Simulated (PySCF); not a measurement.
**C$_{6}$H$_{11}$BSi (SMILES C=C[C@H]1BC=C([SiH3])C1): density, localisation and related maps**

```yaml
atoms:
  - { symbol: C, position_ang: [-3.3676, 0.2804, -0.2509] }
  - { symbol: C, position_ang: [-2.0860, 0.2461, -0.5697] }
  - { symbol: C, position_ang: [-0.9949, -0.2888, 0.3020] }
  - { symbol: B, position_ang: [-0.3731, -1.6483, -0.2565] }
  - { symbol: C, position_ang: [1.1197, -1.3674, -0.4322] }
  - { symbol: C, position_ang: [1.4140, -0.0969, -0.0782] }
  - { symbol: Si, position_ang: [3.1089, 0.7233, -0.1240] }
  - { symbol: C, position_ang: [0.2132, 0.6707, 0.3839] }
  - { symbol: H, position_ang: [-3.7253, -0.0711, 0.7035] }
  - { symbol: H, position_ang: [-4.1146, 0.6543, -0.9309] }
  - { symbol: H, position_ang: [-1.7616, 0.6035, -1.5399] }
  - { symbol: H, position_ang: [-1.4121, -0.4464, 1.3020] }
  - { symbol: H, position_ang: [-0.9677, -2.6281, -0.4750] }
  - { symbol: H, position_ang: [1.8957, -2.0316, -0.7876] }
  - { symbol: H, position_ang: [3.0072, 1.9693, -0.8909] }
  - { symbol: H, position_ang: [4.0733, -0.1789, -0.7520] }
  - { symbol: H, position_ang: [3.5209, 1.0292, 1.2496] }
  - { symbol: H, position_ang: [0.3710, 1.0378, 1.4012] }
  - { symbol: H, position_ang: [0.0690, 1.5521, -0.2465] }
```

Geometry: GFN2-xTB.

Method: PBE0/pcSseg-1, SCF density, gas phase, non-relativistic in PySCF.

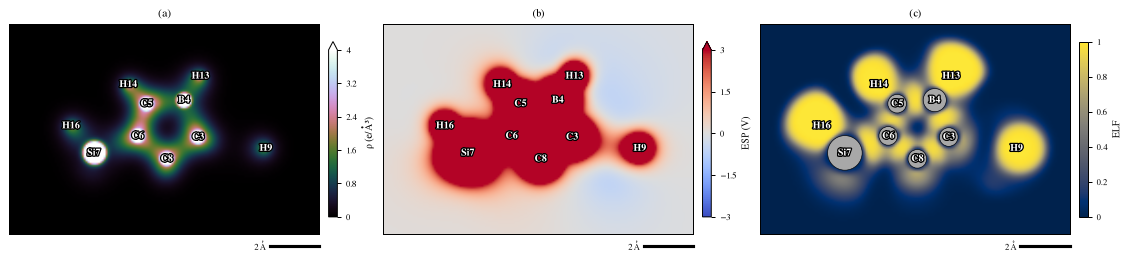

Figure 1. (a) total electron density; (b) electrostatic potential; (c) ELF on the plane of atoms Si7, C6 and C8. Grey discs cover the atomic cores in the ELF map.

Q: What does the map show?

A:
- The section cuts through C, B, Si and H sites.
- C–B (1.53 Å): ρ at the midpoint is about 1.5 e/Å³; the ELF peaks at about 0.95 between the atoms; a covalent bond.
- C–Si (1.88 Å): ρ is about 0.94 e/Å³ halfway; the ELF peaks at about 1 between the atoms: a covalent bond.
- C–H (1.08 Å): ρ at the midpoint is about 2 e/Å³; the ELF climbs to about 1 towards the hydrogen, as it does in any bond to H (a covalent bond by its length).
- C–C (1.50 Å): ρ at the midpoint is about 1.7 e/Å³; the ELF peaks at about 0.95 between the atoms, as expected for localised, covalent bonding.
- C–B (1.60 Å): the density is about 1.4 e/Å³ at the midpoint; the ELF peaks at about 1 between the atoms (a shared electron pair).
- In this plane, outside the dense part of the molecule, the potential is most negative (−0.6 V) near C1, which lies off the plane.

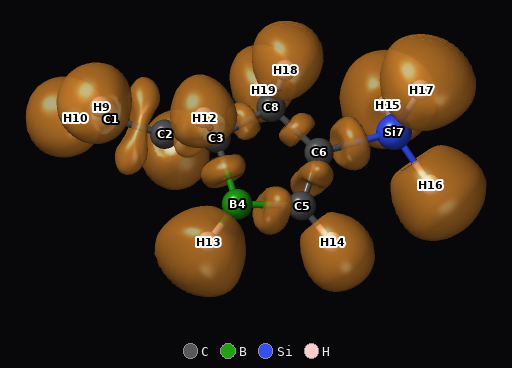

Figure 2. Isosurface of the electron localisation function at 0.8 (orange), seen at a tilt. Only the valence region is drawn (cores and ρ < 0.01 e/Å³ removed).

Q: What do the ELF domains correspond to?

A: The surface consists of two regions between bonded B–C atoms (shared pairs), five regions between bonded C–C atoms (shared pairs), one region between bonded C–Si atoms (shared pairs) and eleven regions around hydrogen nuclei. Profiles from the grid: C–C (1.32 Å): the ELF peaks at about 0.90 between the atoms (a multiple bond).

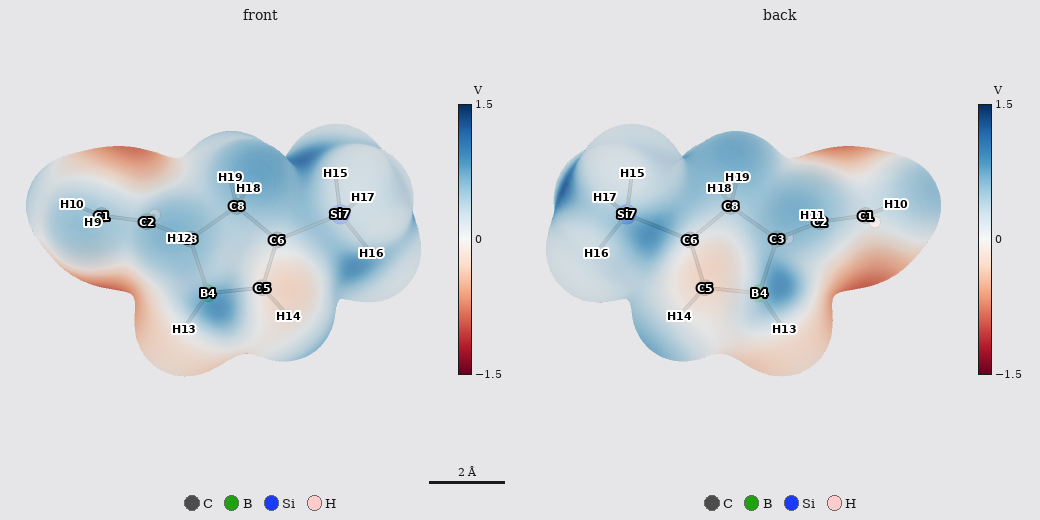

Figure 3. The electrostatic potential painted on the density surface at 0.002 e/bohr³, seen from the front and from behind; the colour scale runs from red (negative) to blue (positive).

Q: Describe the electrostatic potential map.

A: The most negative region (about −0.9 V) lies over the π face of C1 and C2, the most positive (about +1.2 V) over Si7.

Q: What dipole moment does the calculation give?

A: Its dipole moment is 1.04 D.

Cost: the PBE0/pcSseg-1 NMR shielding run behind this (19 atoms in its input) took 79 s of wall time on one thread of Arm Neoverse N1, with a peak memory of 0.88 GiB. The host was shared with other jobs.
